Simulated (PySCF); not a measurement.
# NMR shielding calculation, with input and output: C5H7F2O (charge +1)

The run: NMR shielding calculation of C5H7F2O, charge +1, SMILES C=C[C+](C)OC(F)F. Method and program: GIAO PBE0/pcSseg-1 NMR shielding, non-relativistic, gas phase (PySCF 2.14.0).

The geometry comes from this level: GFN2-xTB. Figures and captions count atoms from 1; the log counts them from 0 in places.

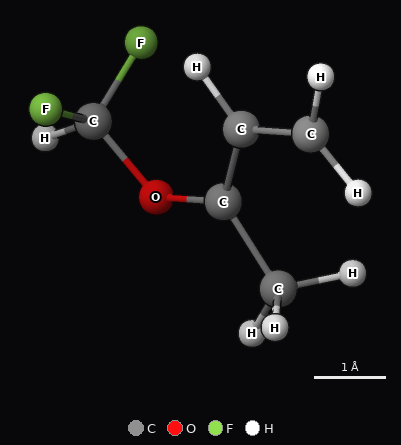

Figure 1. The structure (ball-and-stick view, seen at a tilt). Bond lengths as drawn: C–C 1.35 to 1.46 Å, C–F 1.33 Å, C–H 1.08 to 1.10 Å and C–O 1.30 to 1.40 Å.

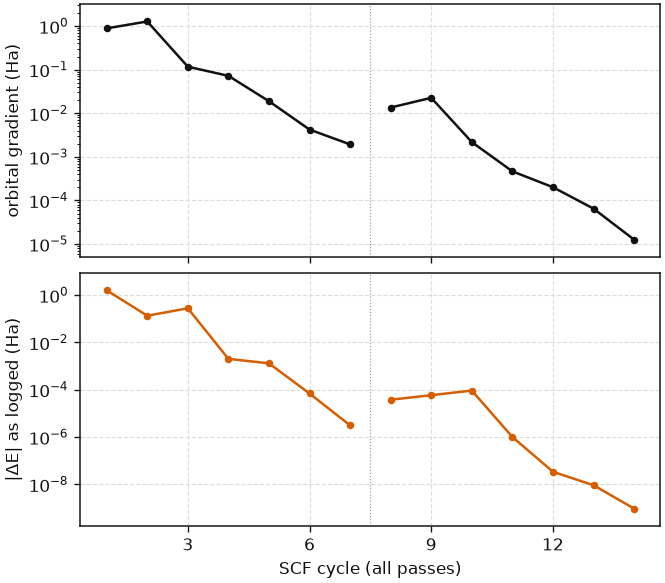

Figure 2. Convergence of the self-consistent field: orbital gradient and size of the energy change against the SCF cycle. The dotted line marks the change from a coarse to the final integration grid. The first 7 cycles use a coarse grid, the final grid takes over at cycle 8, and the field converges after 14 cycles in all.

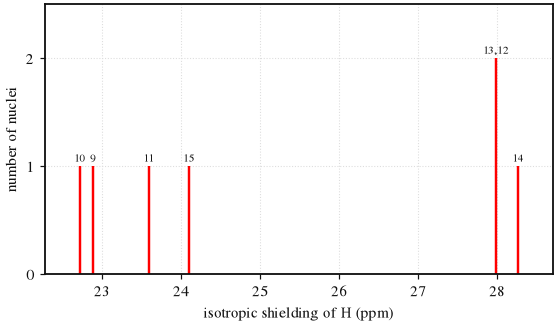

Figure 3. Isotropic shieldings of the hydrogen nuclei in this fixed geometry, labelled by atom number; shielding grows to the right, so chemical shift grows to the left. The least shielded is H10 (22.7 ppm), the most shielded H14 (28.3 ppm).

The input and output of the run follow.

### The input
```
{"job": {"xc": "PBE0", "basis": "pcSseg-1", "kind": "nmr", "pop": false}, "charge": 1, "multiplicity": 1}
C     -2.043813    -0.336935     0.434247
C     -0.720213    -0.518165     0.259571
C      0.088936     0.321940    -0.565684
C     -0.438689     1.468349    -1.309641
O      1.368753     0.147915    -0.733629
C      2.123050    -0.874990    -0.135442
F      1.639404    -2.061511    -0.498132
F      2.033699    -0.783532     1.190065
H     -2.603986     0.457557    -0.034084
H     -2.602354    -1.005805     1.071319
H     -0.247138    -1.345467     0.773512
H     -0.899803     2.190025    -0.631373
H     -1.225734     1.153528    -1.998656
H      0.356132     1.957278    -1.869341
H      3.167342    -0.762196    -0.464696
```

The first line tells a small driver script what to run in PySCF; the rest is the geometry in Å.

Launched with:
```bash
OMP_NUM_THREADS=1 python <driver script> task.json out
```

### What the program printed
```
coarse grid: 13032 points
cycle   1  E = -468.5813541480  dE =  1.578e+00  |g| = 8.847e-01  |ddm| = 3.396e+00
cycle   2  E = -468.4473137519  dE =  1.340e-01  |g| = 1.273e+00  |ddm| = 1.169e+00
cycle   3  E = -468.7230620439  dE = -2.757e-01  |g| = 1.168e-01  |ddm| = 6.906e-01
cycle   4  E = -468.7250703564  dE = -2.008e-03  |g| = 7.213e-02  |ddm| = 1.352e-01
cycle   5  E = -468.7263654909  dE = -1.295e-03  |g| = 1.887e-02  |ddm| = 6.472e-02
cycle   6  E = -468.7264344986  dE = -6.901e-05  |g| = 4.222e-03  |ddm| = 1.625e-02
cycle   7  E = -468.7264375706  dE = -3.072e-06  |g| = 1.931e-03  |ddm| = 3.751e-03
final grid: 128064 points
cycle   8  E = -468.7963615415  dE = -3.761e-05  |g| = 1.353e-02  |ddm| = 3.618e-02
cycle   9  E = -468.7963031060  dE =  5.844e-05  |g| = 2.256e-02  |ddm| = 2.043e-02
cycle  10  E = -468.7963946877  dE = -9.158e-05  |g| = 2.180e-03  |ddm| = 1.390e-02
cycle  11  E = -468.7963956901  dE = -1.002e-06  |g| = 4.654e-04  |ddm| = 1.810e-03
cycle  12  E = -468.7963957240  dE = -3.390e-08  |g| = 2.012e-04  |ddm| = 4.092e-04
cycle  13  E = -468.7963957331  dE = -9.091e-09  |g| = 6.497e-05  |ddm| = 1.929e-04
cycle  14  E = -468.7963957341  dE = -9.431e-10  |g| = 1.263e-05  |ddm| = 5.201e-05
converged SCF energy = -468.7963957341

GIAO shielding tensors (ppm)
atom      isotropic    diamagn.    paramagn.     s11        s22        s33       span
  0 C       -2.620     255.447    -258.067   -137.004    -43.274    172.417    309.422
  1 C       49.543     260.891    -211.348    -43.489     32.398    159.719    203.209
  2 C      -42.644     259.036    -301.681   -176.716    -54.923    103.706    280.423
  3 C      159.354     250.688     -91.333    129.877    160.078    188.108     58.230
  4 O       -5.324     399.779    -405.103   -128.177   -106.626    218.832    347.009
  5 C       64.234     234.917    -170.683     51.320     70.037     71.344     20.024
  6 F      260.206     473.040    -212.834    171.995    291.249    317.375    145.380
  7 F      260.208     474.179    -213.972    171.995    291.260    317.368    145.374
  8 H       22.885      30.303      -7.418     17.446     23.369     27.840     10.394
  9 H       22.718      27.712      -4.995     18.417     23.053     26.682      8.265
 10 H       23.594      33.057      -9.464     19.923     21.291     29.567      9.645
 11 H       27.980      28.527      -0.548     24.282     26.350     33.307      9.025
 12 H       27.978      27.800       0.179     24.274     26.365     33.296      9.022
 13 H       28.260      27.566       0.694     23.768     27.587     33.424      9.656
 14 H       24.096      24.255      -0.159     21.317     21.888     29.083      7.766
```

### Summary

| quantity | value |
| --- | --- |
| outcome | converged |
| total energy | −468.796396 hartree |
| HOMO | −14.30 eV |
| LUMO | −8.68 eV |
| isotropic shielding, C | −42.6 to 159.4 ppm |
| isotropic shielding, O | −5.3 ppm |
| isotropic shielding, F | 260.2 ppm |
| isotropic shielding, H | 22.7 to 28.3 ppm |
| hardware | 1 CPU thread, shared host |
| wall time | 18 s |
| peak memory | 0.86 GiB |

Hardware: one thread of AMD EPYC 7B13. The machine was shared with other jobs.
